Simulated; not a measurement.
# Lattice dynamics of AgBr (model cell, started as NiAs type), part 2 of 3

How does AgBr (model cell, started as NiAs type) vibrate, and is this structure a minimum?

DFT PBE, scalar-relativistic, plane waves, PAW; PAW set soft_1.

So far. Step 3 (Relaxing to small forces for the phonons, k-mesh 6×6×4): The forces vanish by symmetry and the pressure is -0.001 GPa, within the tolerances set. The cell now holds 25.08 Å³/atom.

The structure was built from a prototype and need not be the compound's stable phase.

### 4. A first phonon run

The phonons are first tried on the mesh that the gap suggested.

The input, input.yaml:

```yaml
crystal:
  lattice:
    - [4.2672530952, 0.0, 0.0]
    - [-2.1336265476, 3.6955495848, 0.0]
    - [0.0, 0.0, 6.3626524306]
  atoms:
    - { symbol: Ag, position: [0.0, 0.0, 0.0] }
    - { symbol: Ag, position: [0.0, 0.0, 0.5] }
    - { symbol: Br, position: [0.3333333333, 0.6666666667, 0.25] }
    - { symbol: Br, position: [0.6666666667, 0.3333333333, 0.75] }
kpoints:
  mp_grid: { grid: [6, 6, 4] }
hamiltonian:
  xc: pbe
  pseudopotentials: { kind: paw, paw: { folder: soft_1 } }
scf:
  occupations: { method: fixed }
output:
  eigenvalues: true
phonons:
  method: dfpt
  dielectric: true
  rigid_motions: translations
  raman: true
```

Run with:

```
> dft run input.yaml --threads 4 --pin off --max-ram 10240MiB --backend cpu --events-out ev --progress --plain --runs-dir out
```

Numbers of over 12 decimals in the logs are rounded to 6 here.

What it wrote:

```text
[...]
Crystal: 4 atoms, lattice volume = 100.338 Å³
Basis set: ecut = 420 eV, 1959 PW (Γ), exchange–correlation on 60×60×96 points (8 copies of the dense FFT grid, shifted against one another)
Bands: 32, of which v1, the nominal top of the filled ones, is band 26 counted from 1 (25 counted from 0)
Symmetry: 24 space group operations
k-points: 47 of 144 (irreducible under 2 space group operations, time reversal used)
[...]
ω (cm⁻¹)  modes    IR ((D/Å)²/amu)  static Raman (Å⁴/amu)  depolarisation
[...]
56.71      2             0.0000                53.1541           0.750
         74.80      2             4.8888                 0.0000               —
         79.61      1             0.0000                 0.0000               —
         96.76      1             2.1146                 0.0000               —
        118.04      1             0.0000                 0.0000               —
[key lines of the parts left out:]
SCF converged after 10 iterations
Free energy (F): -20748.885031 eV
Fermi energy:    7.126363 eV
```

It took 4.6 min on 4 threads of Arm Neoverse V2, shared host; peak memory 1.8 GiB.

Numbers from this step:

| Item | Value |
| --- | --- |
| sum-rule residual before enforcement | 1.04e-4 eV/Å² |
| miss of the charge sum rule | 0.007143 e |
| estimated error of the dielectric tensor | 0.01720 |
| estimated error of the Born charges | 0.02440 e |
| point group | 6/mmm |
| highest optical mode at the zone centre (no LO-TO term) | 118.0 cm⁻¹ |
| lowest optical zone-centre mode | 41 cm⁻¹ |
| mean high-frequency dielectric constant | 5.941 |
| largest Born charge (third of the trace) | 1.523 e |
| mean static dielectric constant | 21.04 |
| top of the zone-centre spectrum with the field | 119.5 cm⁻¹ |

The highest optical mode at Γ without the field comes at 118.0 cm⁻¹, but the log warns of the mesh: “the force constants stand on the 6×6×4 k-mesh, whose period is 10.84 times the interband length at k = (0.0000, 0.0000, 0.0000), direct gap 0.626 eV, under 14: take them and everything formed from them as unconverged”.

### 5. Relaxing to small forces for the phonons, k-mesh 9×9×6

The k mesh is raised to 9×9×6 since a zone-centre run on the first mesh warned that it was too coarse for the force constants, and the cell is relaxed again on it.

input.yaml, the sections that differ from step 4:

```yaml
kpoints:
  mp_grid: { grid: [9, 9, 6] }
output:
  forces: true
  stress: true
  eigenvalues: true
relax:
  adjacent_minimum: "off"
  f_tol: 0.001
  max_steps: 60
  cell: { stress_tol: 0.01 }
# crystal, hamiltonian, scf: as in step 4
# phonons: removed
```

What it wrote:

```text
[...]
Crystal: 4 atoms, lattice volume = 100.338 Å³
Basis set: ecut = 420 eV, 1959 PW (Γ), exchange–correlation on 60×60×90 points (8 copies of the dense FFT grid, shifted against one another)
Bands: 32, of which v1, the nominal top of the filled ones, is band 26 counted from 1 (25 counted from 0)
Symmetry: 24 space group operations
[...]
k-points: 48 of 486
[...]
--- Relaxed structure (1 steps of the walk, 1 accepted, 1 SCFs on fresh bases) ---
[...]
cell:  # Å, volume = 100.3380 Å³
    - [4.267253, 0.0, 0.0]
    - [-2.133627, 3.695550, 0.0]
    - [0.0, 0.0, 6.3626524306]
  atoms:
    - { symbol: Ag, position: [0.0, 0.0, 0.0] }
    - { symbol: Ag, position: [0.0, 0.0, 0.5] }
    - { symbol: Br, position: [0.333333, 0.666667, 0.25] }
    - { symbol: Br, position: [0.666667, 0.333333, 0.75] }
[key lines of the parts left out:]
SCF converged after 6 iterations
Free energy (F): -20748.885990 eV
Fermi energy:    7.117584 eV
P = ⅓ Tr σ = -0.0066 GPa (-0.066 kbar)
```

It took 3.9 s on 4 threads; peak memory 0.5 GiB; 15 s of CPU time.

Little changed from the start: no atom moved by 0.005 Å and no cell edge by 0.1 %.

This step gave:

```
pressure           : -0.006569 GPa
gap on the k-mesh  : 0.6170 eV
direct gap on mesh : 0.6264 eV
```

The forces vanish by symmetry and the pressure is -0.007 GPa, within the tolerances set. The cell now holds 25.08 Å³/atom.

### 6. Zone-centre response

The zone centre comes first: it holds the modes that light can see, as far as symmetry allows. The response to a homogeneous field gives the Born charges and the dielectric tensor, and its change with displacement the Raman tensors.

input.yaml: that of step 5 with these lines changed.

```diff
@@ -18,9 +18,7 @@
 output:
-  forces: true
-  stress: true
   eigenvalues: true
-relax:
-  adjacent_minimum: "off"
-  f_tol: 0.001
-  max_steps: 60
-  cell: { stress_tol: 0.01 }
+phonons:
+  method: dfpt
+  dielectric: true
+  rigid_motions: translations
+  raman: true
```

What it wrote:

```text
[...]
Crystal: 4 atoms, lattice volume = 100.338 Å³
Basis set: ecut = 420 eV, 1959 PW (Γ), exchange–correlation on 60×60×96 points (8 copies of the dense FFT grid, shifted against one another)
Bands: 32, of which v1, the nominal top of the filled ones, is band 26 counted from 1 (25 counted from 0)
Symmetry: 24 space group operations
k-points: 140 of 486 (irreducible under 2 space group operations, time reversal used)
[...]
SCF iter   1: F=—  HF=-20749.666907 eV  |F-HF|=—  |Δ(HF+E_count)|=         —  Δρ=4.28e-2  dr2=2.48e0  ethr=3.10e-3  ⟨swp⟩=4.1  Hψ=14061  notcnv=0  defer=470
[...]
SCF iter  10: F=-20748.885990 eV  HF=-20748.885990 eV  |F-HF|=3.27e-11  |Δ(HF+E_count)|=  7.53e-10  Δρ=1.52e-7  dr2=2.21e-11  ethr=1.00e-12  ⟨swp⟩=12.1  Hψ=29420  notcnv=0
SCF 1 converged in 10 iterations: F = -20748.885990 eV  dr2 = 2.21e-11
[...]
NSCF: frozen V_eff on 4 k-points
[...]
Bands: 27, of which v1, the nominal top of the filled ones, is band 26 counted from 1 (25 counted from 0)
k-points: 90
[...]
Eigensolver: Dense (90 Hₖ)
SCF iter   1: F=—  HF=-20748.860675 eV  |F-HF|=—  |Δ(HF+E_count)|=         —  Δρ=3.02e-4  dr2=1.07e-5  ethr=1.00e-1
[...]
SCF iter   7: F=-20748.860710 eV  HF=-20748.860710 eV  |F-HF|=2.91e-11  |Δ(HF+E_count)|=  2.33e-10  Δρ=9.87e-8  dr2=1.46e-11  ethr=1.00e-12
SCF 1 converged in 7 iterations: F = -20748.860710 eV  dr2 = 1.46e-11
[...]
SCF converged after 10 iterations
Free energy (F): -20748.885990 eV
[...]
Internal energy: -20748.885990 eV  (E = F + TS)
E sigma→0 (E₀):  -20748.885990 eV
Fermi energy:    7.117586 eV
[...]
--- Band table (eV; the first three rows and the last of 140) ---
  k-point 0: bands = [... 22 lower, 5.7709, 5.8097, 7.1081, 7.1081, 7.7346, 10.7208, 14.0919, 14.0919, ... 2 higher]
  k-point 1: bands = [... 22 lower, 5.6465, 5.6714, 7.0400, 7.0400, 8.1850, 10.6823, 14.1134, 14.1496, ... 2 higher]
  k-point 2: bands = [... 22 lower, 6.1009, 6.1009, 6.8386, 6.8386, 9.0272, 10.4323, 14.2519, 14.3427, ... 2 higher]
  k-point 139: bands = [... 22 lower, 5.3560, 5.3560, 6.7152, 6.7152, 10.8108, 10.8108, 13.4439, 13.4439, ... 2 higher]
[...]
ASR residual: 1.126e-4 → 0.000e0 eV/Å²; symmetrization residual: 5.899e-6 eV/Å²
  ASR residual per site (eV/Å²): 1.13e-4 1.13e-4 3.73e-6 3.73e-6
[...]
ε∞ (high-frequency dielectric tensor):
        5.986312     0.000000     0.000000
       -0.000000     5.986312     0.000000
        0.000000     0.000000     5.848040
  ε⁰ (static dielectric tensor: ions relaxed, cell fixed):
       15.266539    -0.000000     0.000000
       -0.000000    15.266539     0.000000
        0.000000     0.000000    32.570519
  ε⁰ − ε∞ (ionic part):
        9.280227    -0.000000     0.000000
       -0.000000     9.280227     0.000000
        0.000000     0.000000    26.722479
[...]
Born effective charges Z* (e; rows j = field, columns β = displacement):
    site 0:
         1.55929    0.00000   -0.00000
        -0.00000    1.55929   -0.00000
        -0.00000    0.00000    1.44988
    site 1:
         1.55929    0.00000    0.00000
        -0.00000    1.55929    0.00000
         0.00000   -0.00000    1.44988
    site 2:
        -1.55929   -0.00000    0.00000
         0.00000   -1.55929    0.00000
         0.00000    0.00000   -1.44988
    site 3:
        -1.55929   -0.00000    0.00000
         0.00000   -1.55929    0.00000
         0.00000    0.00000   -1.44988
  Z* charge neutrality: 5.078e-3 e pre-enforcement
[...]
optical modes at Γ without the LO–TO term, one row a degenerate level:
      ω (cm⁻¹)  modes    IR ((D/Å)²/amu)  static Raman (Å⁴/amu)  depolarisation
         41.00      1             2.1131                 0.0000               —
         43.45      2             0.0000                 0.0000               —
         56.88      2             0.0000                53.0975           0.750
         74.82      2             4.8881                 0.0000               —
         79.55      1             0.0000                 0.0000               —
        117.99      1             0.0000                 0.0000               —
  optical modes at Γ + LO–TO along q̂ = [1.0000, 0.0000, 0.0000]:
      ω (cm⁻¹)  modes    IR ((D/Å)²/amu)  static Raman (Å⁴/amu)  depolarisation
         41.00      1             2.1131                 0.0000               —
         43.45      2             0.0000                 0.0000               —
         56.88      2             0.0000                53.0975           0.750
         74.82      1             2.4441                 0.0000               —
         79.55      1             0.0000                 0.0000               —
        117.99      1             0.0000                 0.0000               —
        119.49      1             2.4441                 0.0000               —
  optical modes at Γ + LO–TO along q̂ = [0.0000, 1.0000, 0.0000]:
      ω (cm⁻¹)  modes    IR ((D/Å)²/amu)  static Raman (Å⁴/amu)  depolarisation
         41.00      1             2.1131                 0.0000               —
         43.45      2             0.0000                 0.0000               —
         56.88      2             0.0000                53.0975           0.750
         74.82      1             2.4441                 0.0000               —
         79.55      1             0.0000                 0.0000               —
        117.99      1             0.0000                 0.0000               —
        119.49      1             2.4441                 0.0000               —
  optical modes at Γ + LO–TO along q̂ = [0.0000, 0.0000, 1.0000]:
      ω (cm⁻¹)  modes    IR ((D/Å)²/amu)  static Raman (Å⁴/amu)  depolarisation
         43.45      2             0.0000                 0.0000               —
         56.88      2             0.0000                53.0975           0.750
         74.82      2             4.8881                 0.0000               —
         79.55      1             0.0000                 0.0000               —
         96.76      1             2.1131                 0.0000               —
        117.99      1             0.0000                 0.0000               —
```

Run time: 7.4 min. Hardware: 4 threads; peak memory 2.3 GiB.

In the SCF lines HF is the Harris–Foulkes energy and dr2 the Hartree energy of the density residual, in eV; the loop may stop once dr2 is under the threshold and the program's other checks hold. Hψ counts applications of the Hamiltonian.

Numbers from this step:

```yaml
sum_rule_residual_before_enforcement: 1.13e-4 eV/Å²
miss_of_the_charge_sum_rule: 0.005078 e
estimated_error_of_the_dielectric_tensor: 0.02009
estimated_error_of_the_born_charges: 0.02376 e
mean_high_frequency_dielectric_constant: 5.940
mean_static_dielectric_constant: 21.03
```

Without the LO-TO term. Patterns of degenerate modes are one choice out of their space. Modes at Γ, with each element's share of the kinetic energy:

```tsv
mode	frequency (cm⁻¹)	symmetry	Ag %	Br %
1	0.0	acoustic	57	43
2	0.0	acoustic	57	43
3	0.0	acoustic	57	43
4	41.0	A2u	43	57
5	43.5	E2u	100	0
6	43.5	E2u	100	0
7	56.9	E2g	0	100
8	56.9	E2g	0	100
9	74.8	E1u	43	57
10	74.8	E1u	43	57
11	79.5	B2u	100	0
12	118.0	B1g	0	100
```

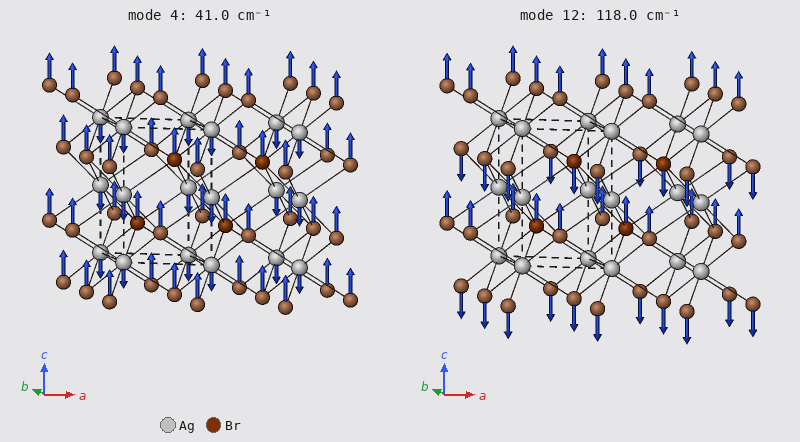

Displacement patterns of modes 4 and 12 at Γ; arrows are exaggerated. 2×1×1 cells are drawn. Some periodic images of atoms are drawn too.

Optical modes at the zone centre, without and with the macroscopic field of the longitudinal modes; each column is sorted by frequency, so a row need not hold one and the same mode. Modes with and without the field, by row:

```tsv
rank among optical modes	no field (cm⁻¹)	q along (1, 0, 0) (cm⁻¹)	q along (0, 0, 1) (cm⁻¹)
1	41	41	43.5
2	43.5	43.5	43.5
3	43.5	43.5	56.9
4	56.9	56.9	56.9
5	56.9	56.9	74.8
6	74.8	74.8	74.8
7	74.8	79.5	79.5
8	79.5	118	96.8
9	118	119.5	118
```

Born charge (rows field, columns displacement) (e), principal values of the symmetric part by kind of site:

```tsv
atom	atoms with these values	low	middle	high	mean
Ag1	2	1.45	1.56	1.56	1.52
Br3	2	-1.56	-1.56	-1.45	-1.52
```

In full for Ag1:

```
1.56 0.00 0.00
0.00 1.56 0.00
0.00 0.00 1.45
```

High-frequency dielectric tensor:

```
5.99 0.00 0.00
0.00 5.99 0.00
0.00 0.00 5.85
```

Static dielectric tensor (ions relaxed, fixed cell):

```
15.27  0.00  0.00
 0.00 15.27  0.00
 0.00  0.00 32.57
```

Transverse modes. Lines of the infrared spectrum (strongest = 100):

```tsv
position (cm⁻¹)	label	relative intensity
41	A2u	43
44	E2u	0.0
57	E2g	0.0
75	E1u	100
80	B2u	0.0
118	B1g	0.0
```

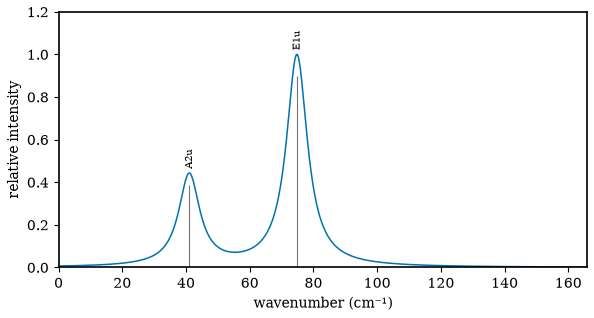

The infrared spectrum, broadened with Lorentzians of width 8 cm⁻¹; bars mark the lines.

Activity x (w_L - w)^4 (n + 1)/w, 532 nm, 300 K; the tensors are static ones, while 532 nm light lies above the computed direct gap, where resonance would change the heights; modes without the macroscopic field alone. Lines of the Raman spectrum (strongest = 100):

```tsv
position (cm⁻¹)	label	relative intensity
41	A2u	0.0
44	E2u	0.0
57	E2g	100
75	E1u	0.0
80	B2u	0.0
118	B1g	0.0
```

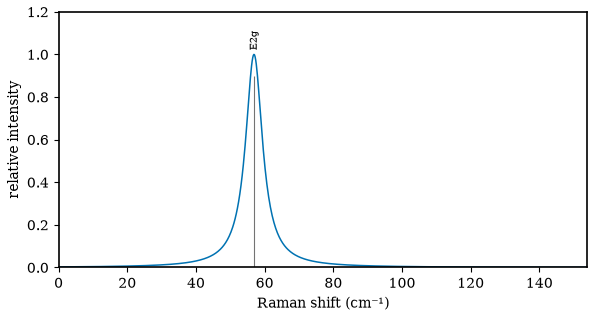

The Raman spectrum, broadened with Lorentzians of width 6 cm⁻¹; bars mark the lines.

Before it was imposed, the acoustic sum rule was missed by 1.1e-4 eV/Å² and the charge sum rule by 0.0051 e. Small misses are needed for a sound result but don't prove that mesh and cutoff are converged. Against the first mesh the highest mode moved by -0.1 cm⁻¹. The lowest optical mode is real, 41.0 cm⁻¹.

The log warns of the k mesh: “the force constants stand on the 9×9×6 k-mesh, whose period is 13.88 times the interband length at k = (0.0000, 0.0000, 0.0000), direct gap 0.626 eV, under 14: take them and everything formed from them as unconverged”.

[end of part 2 of 3]

[Logs are printed without paths, hosts, clocks, repeated set-up lines and the standing remarks that a program may print on its own settings, such as how far it seeks lower states.]

[Hosts, paths, dates, database ids (printed as entryN), source tags and the programs' standing remarks are cut or masked in the printed files.]
